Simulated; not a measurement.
# Simulated STM of V monolayer on Mo(100), started antiferromagnetic, part 2 of 4

What would an STM show on V monolayer on Mo(100), started antiferromagnetic at several biases?

Plane-wave DFT, PBE, built-in PAW (the session's first sound run).

So far, work function, upper face (eV): step 2 (relaxing the slab) 3.57.

## (3) Images and spectra

This step: plane-wave DFT, PBE, built-in PAW; Tersoff-Hamann images.

In the Tersoff-Hamann model the current follows the density of the states between the Fermi level and the bias, at the tip's place. That density is a faint tail, so the mesh is dense, empty bands are added and converged tightly, and narrow windows give the spectrum.

Input file input.yaml:

```yaml
crystal:
  lattice:
    - [4.4547727215, 0.0, 0.0]
    - [0.0, 4.4547727215, 0.0]
    - [0.0, 0.0, 24.8688636364]
  atoms:
    - { symbol: Mo, position: [0.0, 0.5, 0.3417928589] }
    - { symbol: Mo, position: [0.5, 0.0, 0.3417928589] }
    - { symbol: Mo, position: [0.0, 0.0, 0.4051250651] }
    - { symbol: Mo, position: [0.5, 0.5, 0.4051250651] }
    - { symbol: Mo, position: [0.0, 0.5, 0.4680313127] }
    - { symbol: Mo, position: [0.5, 0.0, 0.4680313127] }
    - { symbol: Mo, position: [0.0, 0.0, 0.5317162036] }
    - { symbol: Mo, position: [0.5, 0.5, 0.5317162043] }
    - { symbol: Mo, position: [0.0, 0.5, 0.5962751875] }
    - { symbol: Mo, position: [0.5, 0.0, 0.5962751875] }
    - { symbol: V, position: [0.0, 0.0, 0.6506383767], spin: 3.0 }
    - { symbol: V, position: [0.5, 0.5, 0.6506384062], spin: -3.0 }
magnetization:
  spin_polarized: true
kpoints:
  mp_grid: { grid: [14, 14, 1] }
hamiltonian:
  xc: pbe
scf:
  occupations: { method: fermi_dirac, width: 0.05 }
  convergence: { dr2_threshold: 1.0e-09 }
  n_extra_bands: 25
efield:
  axis: 3
  dipole_correction: true
  ramp_position: 0.97
  ramp_width: 0.06
output:
  band_densities:
    - { e_range: [-0.05, 0] }
    - { e_range: [-0.4, 0] }
    - { e_range: [-1.2, 0] }
    - { e_range: [0, 0.05] }
    - { e_range: [0, 0.4] }
    - { e_range: [0, 1.2] }
    - { e_range: [-2.0, -1.8] }
    - { e_range: [-1.8, -1.6] }
    - { e_range: [-1.6, -1.4] }
    - { e_range: [-1.4, -1.2] }
    - { e_range: [-1.2, -1.0] }
    - { e_range: [-1.0, -0.8] }
    - { e_range: [-0.8, -0.6] }
    - { e_range: [-0.6, -0.4] }
    - { e_range: [-0.4, -0.2] }
    - { e_range: [-0.2, 0.0] }
    - { e_range: [0.0, 0.2] }
    - { e_range: [0.2, 0.4] }
    - { e_range: [0.4, 0.6] }
    - { e_range: [0.6, 0.8] }
    - { e_range: [0.8, 1.0] }
    - { e_range: [1.0, 1.2] }
    - { e_range: [1.2, 1.4] }
    - { e_range: [1.4, 1.6] }
    - { e_range: [1.6, 1.8] }
    - { e_range: [1.8, 2.0] }
  band_residual_tolerance: 0.0001
  dos: { projected: true, e_range: [-5, 4] }
  write_potential: true
  write_density: true
  volumetric_format: npy
```

Command:

```bash
$ dft run input.yaml --threads 4 --pin off --max-ram 12288MiB --backend cpu --events-out ev --progress --plain --runs-dir out
```

Numbers of over 12 decimals in the logs are rounded to 6 here.

The program printed:

```text
[...]
Crystal: 12 atoms, lattice volume = 493.523 Å³
Basis set: ecut = 420 eV, 9723 PW (Γ)
Bands: 108, of which v1, the nominal top of the filled ones, is band 83 counted from 1 (82 counted from 0)
Symmetry: 8 space group operations
k-points: 36 of 196
[...]
Starting moments: Σ|m| = 6 μB on 2 of 12 sites
[...]
SCF iter   1: F=—  HF=-55389.440556 eV  |F-HF|=—  |Δ(HF+E_count)|=         —  Δρ=5.09e-2 (↑5.09e-2 ↓5.09e-2)  dr2=1.52e2  dr2_m=6.37e0  M=-0.000 μB ∫|m|=1.852 μB  β_m=0.30  ethr=3.10e-3  p=0.000 e·Å  D=3.01e-8 V/Å  ΔV_dip=-0.00 eV  dr2_dipole=3.96e1  V_vac-E_F(+/−)=6.39/6.39 eV  ⟨swp⟩=9.1  Hψ=37492  notcnv=0  defer=159
[...]
SCF iter  27: F=-55377.599208 eV  HF=-55377.599208 eV  |F-HF|=1.60e-10  |Δ(HF+E_count)|=  8.66e-10  Δρ=1.28e-7 (↑1.28e-7 ↓6.90e-8)  dr2=1.80e-10  dr2_m=2.71e-11  M=2.954 μB ∫|m|=4.188 μB  ethr=1.00e-12  p=0.044 e·Å  D=1.61e-2 V/Å  ΔV_dip=-0.40 eV  dr2_dipole=2.45e-11  V_vac-E_F(+/−)=3.55/3.95 eV  ⟨swp⟩=14.1  Hψ=36446  notcnv=0
SCF 1 converged in 27 iterations: F = -55377.599208 eV  dr2 = 1.80e-10
[...]
NSCF: frozen V_eff on 34 k-points
efield: sawtooth ramp at fractional position 0.9700 (kept from the solve that this one continues, or follows in the run), width 0.0600; the density the first Hamiltonian is built on has a dipole p = 0.044 e·Å; the dipole correction subtracts the counter field D = 1.61e-2 V/Å, which shifts the + side's vacuum level by -0.40 eV against the − side's; the planar-averaged density in the ramp window peaks in size at 2.0e-6 e/Å³
SCF converged after 27 iterations
Magnetization: 2.9538 μB (84.4769 up, 81.5231 down)
Absolute magnetization: 4.1905 μB (∫|ρ↑−ρ↓|, with the PAW one-centre terms)
[...]
Per-site moments (μB) at R_I (Å): [(0.027486, 1.125292), (0.027486, 1.125292), (0.00435569, 1.122775), (0.00435537, 1.122775), (0.046582, 1.122775), (0.046582, 1.122775), (0.062337, 1.127384), (0.062337, 1.127384), (-0.212807, 1.074800), (-0.212807, 1.074800), (1.309665, 1.074800), (1.309669, 1.074800)]
Free energy (F): -55377.599208 eV
[...]
Internal energy: -55377.498871 eV  (E = F + TS)
E sigma→0 (E₀):  -55377.549040 eV
Entropy (-TS):   -0.100337 eV (-8.361 meV/atom)
Fermi energy:    5.284844 eV
Dipole field:    D = 0.016117 V/Å  (p = 0.043956 e·Å, saw-weighted, corrected)
Work function:   Φ+ = 3.5513 eV   Φ− = 3.9521 eV
[...]
--- Band table (eV; the first three rows and the last of 72) ---
  k-point 0 ↑: bands = [... 79 lower, 4.9041, 5.0738, 5.1037, 5.1037, 5.2638, 5.5685, 5.5685, 5.7326, ... 21 higher]
  k-point 1 ↑: bands = [... 79 lower, 5.0099, 5.0157, 5.0313, 5.0606, 5.2432, 5.4964, 5.5894, 5.7890, ... 21 higher]
  k-point 2 ↑: bands = [... 79 lower, 4.8115, 4.9469, 4.9535, 5.1704, 5.3071, 5.5735, 5.6709, 5.9379, ... 21 higher]
  k-point 35 ↓: bands = [... 79 lower, 4.9190, 5.2972, 5.2972, 5.5475, 5.5475, 5.8444, 5.8444, 6.2608, ... 21 higher]
--- Band densities, each state counted as filled ---
  window                                       electrons  max residual (eV)  cut levels
  e_range: [-0.05, 0]                0.392857 + 0.250000             2.5e-6           0
  e_range: [-0.4, 0]                 4.000000 + 2.602041             2.8e-6           0
  e_range: [-1.2, 0]                 8.943878 + 7.494898             2.8e-6           0
  e_range: [0, 0.05]                 0.306122 + 0.438776             3.1e-6           0
  e_range: [0, 0.4]                  1.948980 + 2.397959             6.0e-6           0
  e_range: [0, 1.2]                  7.831633 + 8.147959             4.7e-5           0
  e_range: [-2, -1.8]                1.612245 + 1.622449             2.8e-6           0
  e_range: [-1.8, -1.6]              1.780612 + 1.714286             2.6e-6           0
  e_range: [-1.6, -1.4]              1.632653 + 1.714286             2.8e-6           0
  e_range: [-1.4, -1.2]              2.010204 + 1.428571             2.7e-6           0
  e_range: [-1.2, -1]                1.168367 + 1.612245             2.8e-6           0
  e_range: [-1, -0.8]                0.964286 + 0.892857             2.7e-6           0
  e_range: [-0.8, -0.6]              0.897959 + 1.255102             2.5e-6           0
  e_range: [-0.6, -0.4]              1.913265 + 1.132653             2.7e-6           0
  e_range: [-0.4, -0.2]              2.719388 + 1.280612             2.8e-6           0
  e_range: [-0.2, 0]                 1.280612 + 1.321429             2.8e-6           0
  e_range: [0, 0.2]                  0.755102 + 1.153061             5.8e-6           0
  e_range: [0.2, 0.4]                1.193878 + 1.244898             6.0e-6           0
  e_range: [0.4, 0.6]                1.000000 + 0.994898             4.6e-5           0
  e_range: [0.6, 0.8]                1.132653 + 1.229592             4.7e-5           0
  e_range: [0.8, 1]                  1.892857 + 1.658163             3.7e-5           0
  e_range: [1, 1.2]                  1.857143 + 1.867347             2.7e-5           0
  e_range: [1.2, 1.4]                2.040816 + 1.897959             2.5e-5           0
  e_range: [1.4, 1.6]                2.658163 + 2.056122             2.7e-5           0
  e_range: [1.6, 1.8]                1.923469 + 2.500000             3.5e-5           0
  e_range: [1.8, 2]                  1.734694 + 2.295918             2.1e-5           0
```

The job ended after 6.1 min (4 threads of Intel Xeon Platinum 8259CL at 2.50GHz (Skylake/Cascade Lake), shared host; peak memory 4.2 GiB).

The column dr2 measures how far the density is from self-consistency, as an energy; F and HF (Harris–Foulkes) agree once it is small.

Numbers from this step:

```
energy at zero smearing        : -55377.5490 eV
total moment                   : 2.954 μB
work function, upper face      : 3.551 eV
work function, lower face      : 3.952 eV
dipole along the normal        : 0.04396 e·Å
decay constant at -0.05 V      : 0.8900 Å⁻¹
decay constant at -0.4 V       : 0.9659 Å⁻¹
decay constant at -1.2 V       : 1.026 Å⁻¹
decay constant at +0.05 V      : 0.9345 Å⁻¹
decay constant at +0.4 V       : 0.9187 Å⁻¹
decay constant at +1.2 V       : 0.8857 Å⁻¹
step between the vacuum levels : -0.4008 eV
```

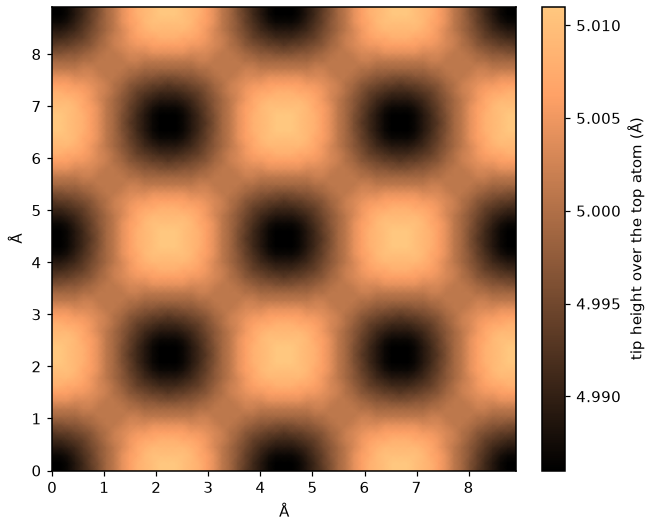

Tip height over the top atom over a1 and a2. Constant current at the density 1.042e-06 e/Å^3, sample bias +0.05 V. The cell is repeated, with its origin at the lower left corner.

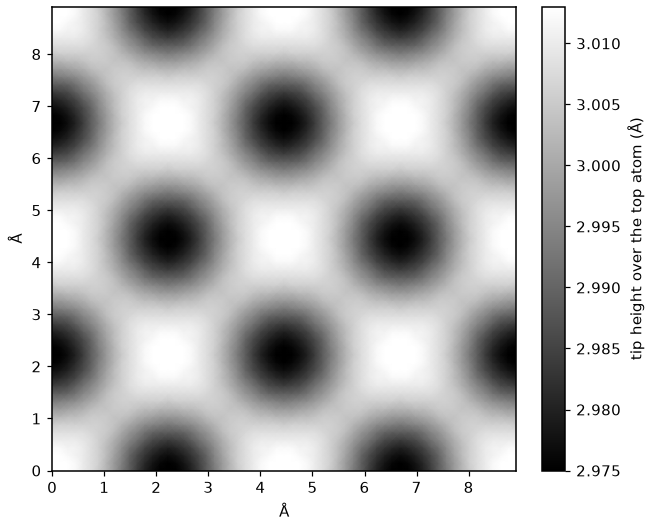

Tip height over the top atom over a1 and a2. Constant current at the density 5.617e-04 e/Å^3, sample bias +0.4 V. The cell is repeated, with its origin at the lower left corner.

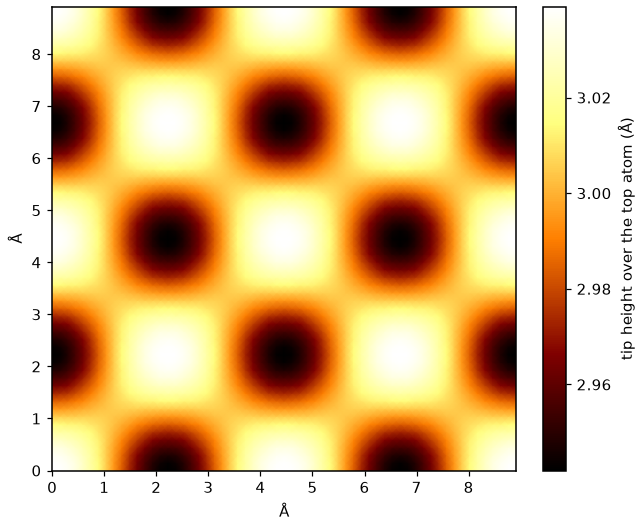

Tip height over the top atom over a1 and a2. Constant current at the density 6.773e-04 e/Å^3, sample bias +0.4 V, tip polarisation 0.4 along the up spin. The cell is repeated, with its origin at the lower left corner.

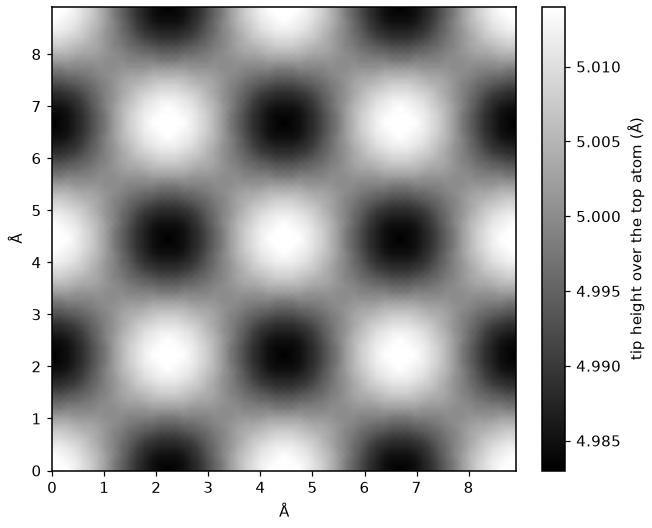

Tip height over the top atom over a1 and a2. Constant current at the density 7.047e-05 e/Å^3, sample bias +1.2 V. The cell is repeated, with its origin at the lower left corner.

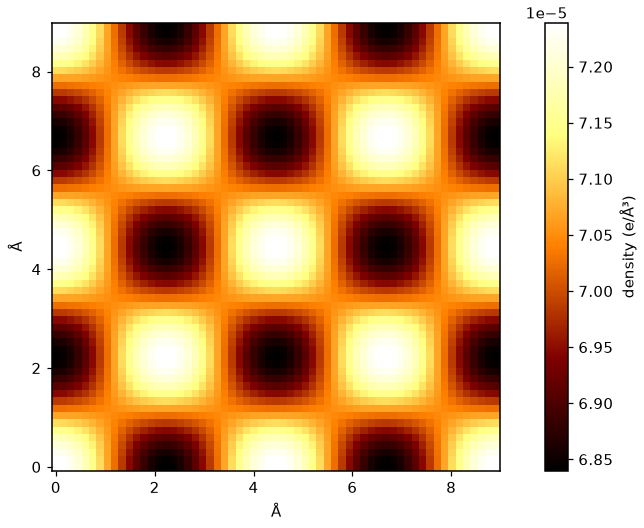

Density over a1 and a2. Constant height 5 Å over the top atom, sample bias +1.2 V. The cell is repeated, with its origin at the lower left corner.

The local density of states 4 A over the top atom by energy, zero at the Fermi level; values in e/(Å³ eV):

```
energy (eV)  mean over the cell  over the first top atom  over the second top atom  over V (atom 11)  over Mo (atom 9)
      -1.90              3.7e-6                   2.7e-6                    2.7e-6            2.7e-6            4.7e-6
      -1.70              7.7e-6                   6.7e-6                    6.7e-6            6.7e-6            8.7e-6
      -1.50              1.4e-5                   1.3e-5                    1.3e-5            1.3e-5            1.5e-5
      -1.30              3.4e-5                   3.3e-5                    3.3e-5            3.3e-5            3.6e-5
      -1.10              4.0e-5                   3.7e-5                    3.7e-5            3.7e-5            4.4e-5
      -0.90              4.0e-5                   3.6e-5                    3.6e-5            3.6e-5            4.4e-5
      -0.70              4.0e-5                   3.5e-5                    3.5e-5            3.5e-5            4.6e-5
      -0.50              6.7e-5                   6.3e-5                    6.3e-5            6.3e-5            7.0e-5
      -0.30              2.2e-4                   2.2e-4                    2.2e-4            2.2e-4            2.2e-4
      -0.10              6.7e-5                   6.1e-5                    6.1e-5            6.1e-5            7.0e-5
      -0.03              9.5e-5                   1.0e-4                    1.0e-4            1.0e-4            8.8e-5
       0.03              1.4e-4                   1.3e-4                    1.3e-4            1.3e-4            1.4e-4
       0.10              1.5e-4                   1.5e-4                    1.5e-4            1.5e-4            1.5e-4
       0.30              3.1e-4                   3.2e-4                    3.2e-4            3.2e-4            3.1e-4
       0.50              4.6e-4                   4.7e-4                    4.7e-4            4.7e-4            4.4e-4
       0.70              5.2e-4                   5.7e-4                    5.7e-4            5.7e-4            4.9e-4
       0.90              3.2e-4                   3.8e-4                    3.8e-4            3.8e-4            2.6e-4
       1.10              3.9e-4                   4.3e-4                    4.3e-4            4.3e-4            3.5e-4
       1.30              3.4e-4                   3.8e-4                    3.8e-4            3.8e-4            2.9e-4
       1.50              3.3e-4                   3.7e-4                    3.7e-4            3.7e-4            2.9e-4
       1.70              5.4e-4                   6.1e-4                    6.1e-4            6.1e-4            4.8e-4
       1.90              3.6e-4                   4.3e-4                    4.3e-4            4.3e-4            2.9e-4
```

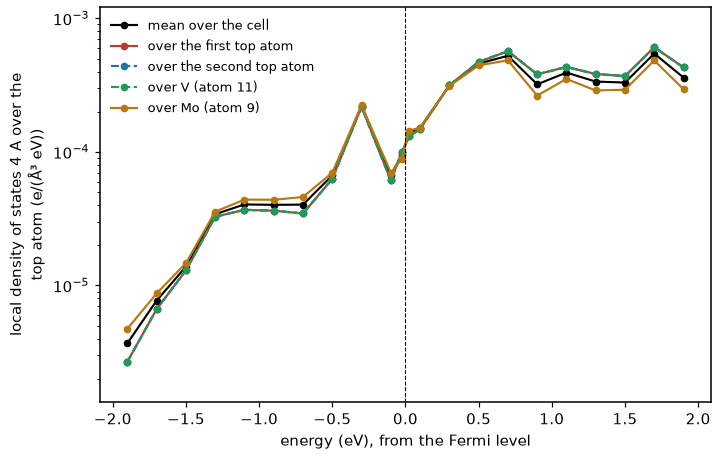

Local density of states 4 A over the top atom against energy.

Spin polarisation of the vacuum states at 4 A against energy, zero at the Fermi level:

```
energy (eV)  mean over the cell  over the first top atom  over the second top atom  over V (atom 11)  over Mo (atom 9)
      -1.90               0.341                    0.337                     0.337             0.337             0.334
      -1.70               0.481                    0.517                     0.517             0.517             0.446
      -1.50               0.318                    0.352                     0.352             0.352             0.288
      -1.30               0.776                    0.773                     0.773             0.773             0.780
      -1.10               0.194                    0.170                     0.170             0.170             0.213
      -0.90            -0.00359                  -0.0324                   -0.0324           -0.0324            0.0108
      -0.70              -0.118                   -0.128                    -0.128            -0.128            -0.126
      -0.50               0.547                    0.613                     0.613             0.613             0.483
      -0.30               0.893                    0.913                     0.913             0.913             0.873
      -0.10               0.527                    0.601                     0.601             0.601             0.452
      -0.03               0.926                    0.931                     0.931             0.931             0.917
       0.03               0.505                    0.572                     0.572             0.572             0.439
       0.10               0.707                    0.781                     0.781             0.781             0.636
       0.30               0.587                    0.656                     0.656             0.656             0.518
       0.50              -0.604                   -0.589                    -0.589            -0.589            -0.623
       0.70              -0.105                  -0.0500                   -0.0500           -0.0500            -0.159
       0.90               0.104                    0.229                     0.229             0.229           -0.0515
       1.10              -0.165                  -0.0886                   -0.0886           -0.0886            -0.245
       1.30              -0.355                   -0.245                    -0.245            -0.245            -0.485
       1.50              -0.540                   -0.467                    -0.467            -0.467            -0.621
       1.70              -0.852                   -0.821                    -0.821            -0.821            -0.884
       1.90              -0.497                   -0.549                    -0.549            -0.549            -0.427
```

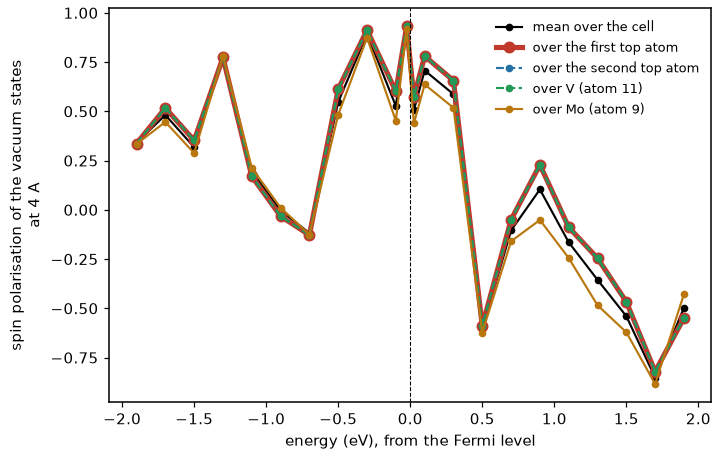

Spin polarisation of the vacuum states at 4 A against energy.

States from 0 to 0.4 eV. Table of planar mean of the window's density by height over the top atom:

```
height over the top atom (Å)  planar mean of the window's density (e/Å³)
                        1.50                                     0.00649
                        1.75                                     0.00451
                        2.00                                     0.00305
                        2.25                                     0.00203
                        2.50                                     0.00133
                        2.75                                      8.7e-4
                        3.00                                      5.6e-4
                        3.25                                      3.6e-4
                        3.50                                      2.3e-4
                        3.75                                      1.5e-4
                        4.00                                      9.3e-5
                        4.25                                      5.9e-5
                        4.50                                      3.7e-5
                        4.75                                      2.3e-5
                        5.00                                      1.4e-5
                        5.25                                      8.8e-6
                        5.50                                      5.4e-6
                        5.75                                      3.3e-6
                        6.00                                      2.0e-6
                        6.25                                      1.3e-6
                        6.50                                      7.7e-7
                        6.75                                      4.7e-7
                        7.00                                      2.9e-7
```

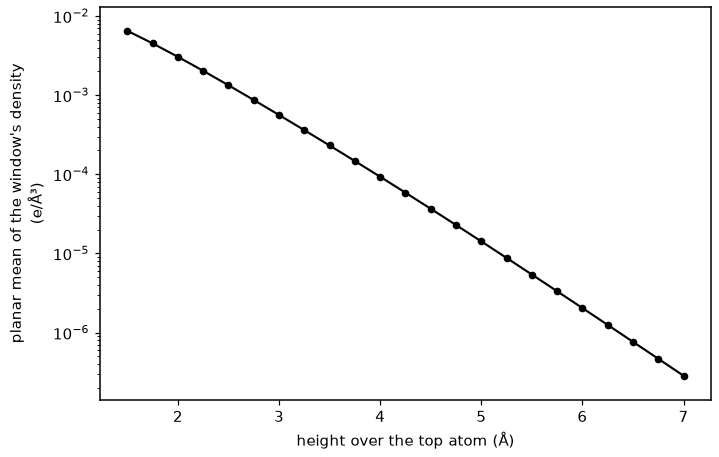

Planar mean of the window's density against height over the top atom.

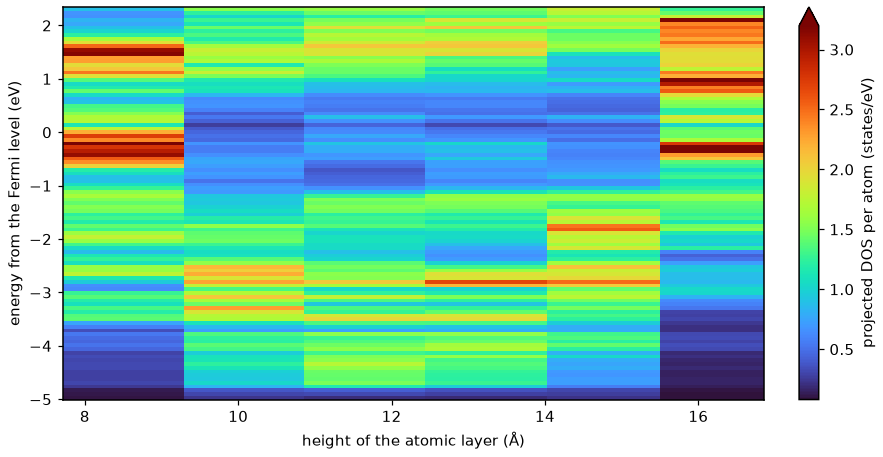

Projected DOS per atom over height of the atomic layer and energy from the Fermi level. Layers: Mo2 Mo2 Mo2 Mo2 Mo2 V2 from below.

Site moment by atom:

```
atom  site moment (μB)
 Mo1              0.03
 Mo2              0.03
 Mo3              0.00
 Mo4              0.00
 Mo5              0.05
 Mo6              0.05
 Mo7              0.06
 Mo8              0.06
 Mo9             -0.21
Mo10             -0.21
 V11              1.31
 V12              1.31
```

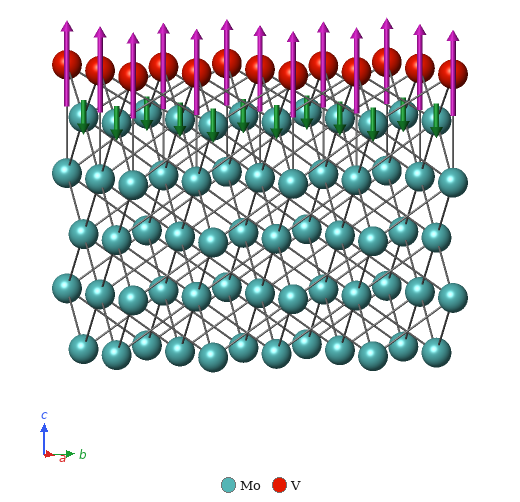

Site moment as arrows, the longest 1.31 μB. Up and down stand for the sign. Arrows give size and sign along the axis of quantisation, drawn up and down the page. Each arrow also spans its atom, so small moments look longer than they are. The two directions have two colours. 2×2×1 cells are drawn. Some periodic images of atoms are drawn too.

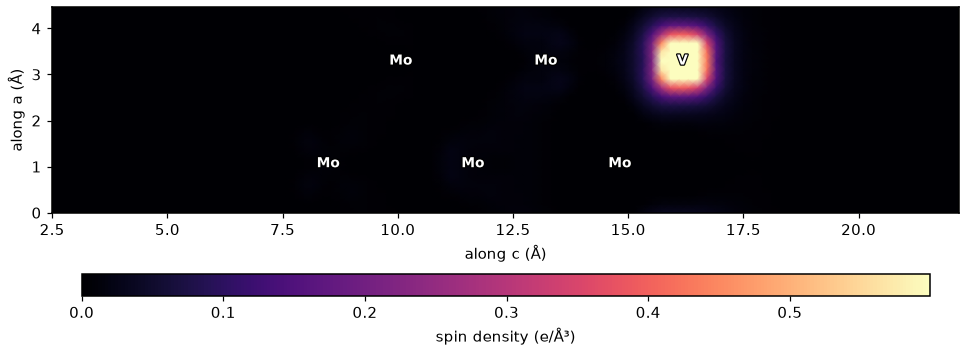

Spin density in the ca plane at fractional y = 0.000, with atoms of Mo and V within 0.2 Å of it. The map starts off the cell's origin, so that atoms lie inside it. The far vacuum is left out of the map.

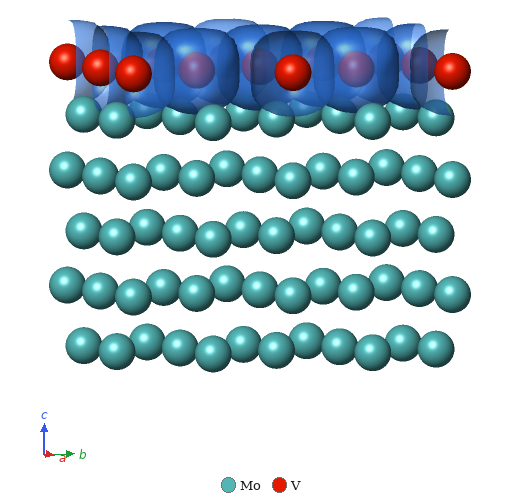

Surface of spin density = 0.035 e/Å³, which holds about 70 % of the integral of its size. 2×2×1 cells are drawn.

(Part 2 of 4 ends here.)

[Logs are printed without paths, hosts, clocks, repeated set-up lines and the standing remarks that a program may print on its own settings, such as how far it seeks lower states.]

[Hosts, paths, dates, database ids (printed as entryN), source tags and the programs' standing remarks are cut or masked in the printed files.]
